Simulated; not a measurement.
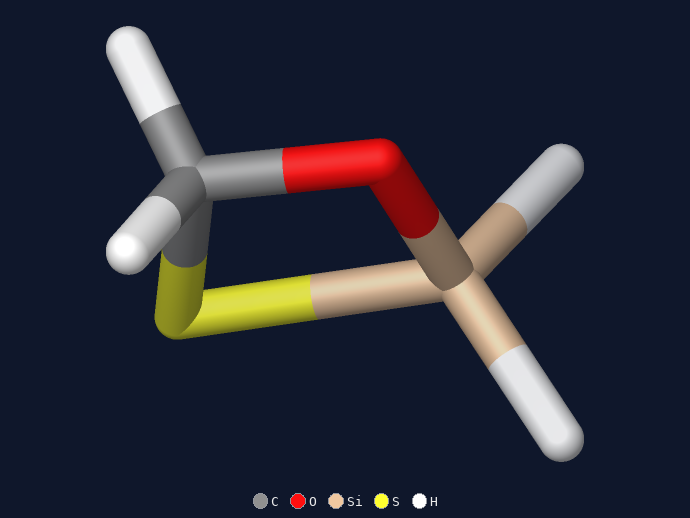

The picture shows the input geometry.

Input file:

```yaml
crystal:
  periodic: [false, false, false]
  atoms:
    - {symbol: C, position_ang: [-0.404392, 1.085596, -0.191950]}
    - {symbol: O, position_ang: [0.339529, 0.467763, 0.845139]}
    - {symbol: Si, position_ang: [0.435266, -1.066801, 0.209909]}
    - {symbol: S, position_ang: [-0.679628, -0.283718, -1.419769]}
    - {symbol: H, position_ang: [0.165375, 1.893795, -0.653419]}
    - {symbol: H, position_ang: [-1.362032, 1.453553, 0.179949]}
    - {symbol: H, position_ang: [1.824424, -1.508069, -0.072223]}
    - {symbol: H, position_ang: [-0.226444, -2.099219, 1.046764]}
basis:
  gaussian: {orbitals: def2-SVP}
hamiltonian: {xc: {name: revPBE}, dispersion: d4}
md: {timestep: 2 fs, n_steps: 50, ensemble: nvt_langevin, temperature: 1500, initial_velocities: maxwell_boltzmann, friction: 0.01, seed: 899}
```

It was started with:

```sh
dft run in.yaml --threads 2 --pin off --events-out ev --progress --plain --max-ram 4352MiB
```

What the program printed (its end):

```
mean field -21848.55235853 eV, -802.9194896952 hartree, gradient 6.2e-6 eV, S^2 0.000000; 1 other end points of the search recorded, 0 dependent functions left out
the calculation of the forces begins
reference -21848.55239419 eV, -802.9194910057 hartree; 24, 24 occupied and 60, 60 virtual orbitals, 934 factors
md step    50: t =   100.00 fs  T =  1739.3 K  F+E_penalty+E_count = -21849.13714895 eV  E_kin = 1.798599 eV  (28 SCF iters, 9 dispersion substeps)
Total energy: -21849.13718461 eV, -802.9409816573 hartree
Atom 0 at    -0.429298     0.843309    -0.813946 Å, force    -1.705465     4.439319    -1.031304 eV/Å
Atom 1 at     0.699622     0.657603    -0.060054 Å, force     1.398286    -0.755954    -0.523749 eV/Å
Atom 2 at     0.299297    -0.959549     0.357042 Å, force     1.913724     0.877905     0.542294 eV/Å
Atom 3 at    -1.178970    -0.813469    -1.191787 Å, force    -0.116926    -0.758984    -0.025769 eV/Å
Atom 4 at    -0.337887     1.408439    -1.851262 Å, force     0.486045    -0.974458     1.343088 eV/Å
Atom 5 at    -1.041701     1.665079    -0.183192 Å, force    -0.113549    -1.824938    -1.083427 eV/Å
Atom 6 at     1.620177    -1.481446     0.968375 Å, force    -0.260328    -0.756758    -1.164518 eV/Å
Atom 7 at    -0.317859    -0.739240     1.595954 Å, force    -1.601787    -0.246132     1.943386 eV/Å
Dipole moment:    -0.053583    -0.171397    -0.025731 e Å
```

Self-consistency was reached.

Timing: the calculation behind this (8 atoms in its input) took 64 s of wall time on 2 threads of Arm Neoverse V1. The host was shared, and the program was a development build.
